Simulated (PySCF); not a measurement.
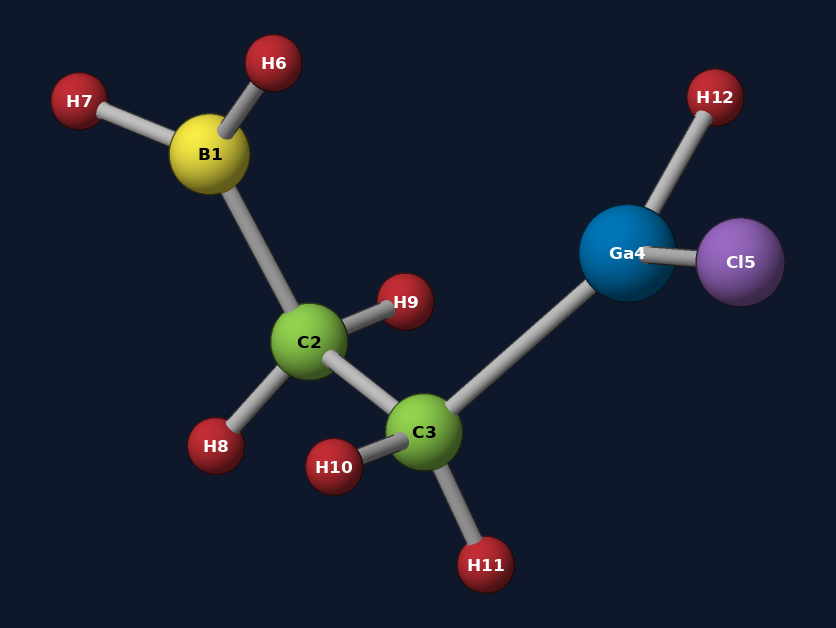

The questions are on Mulliken charges. Computed geometry: GFN2-xTB optimisation. No frequency run is at hand to confirm it as a minimum. Properties computed with PBE0/pcSseg-1, gas phase (PySCF 2.14.0).

Give the Mulliken charges atom by atom.

```tsv
atom	value (e)
B1	0.18
C2	−0.43
C3	−0.59
Ga4	0.73
Cl5	−0.38
H6	−0.02
H7	0.02
H8	0.14
H9	0.15
H10	0.15
H11	0.14
H12	−0.09
```

Mulliken values depend strongly on the basis set and can even reverse the polarity of a bond. The geometry is semi-empirical. Around B, Ga such bond lengths and angles can be off by a tenth of an ångström or more and by several degrees, and values that hang on the shape move with them.

The PBE0/pcSseg-1 NMR shielding run behind this (12 atoms in its input) needed 35 s (wall time) on one thread of Arm Neoverse N1, with a peak memory of 0.67 GiB. The host was shared with other jobs.
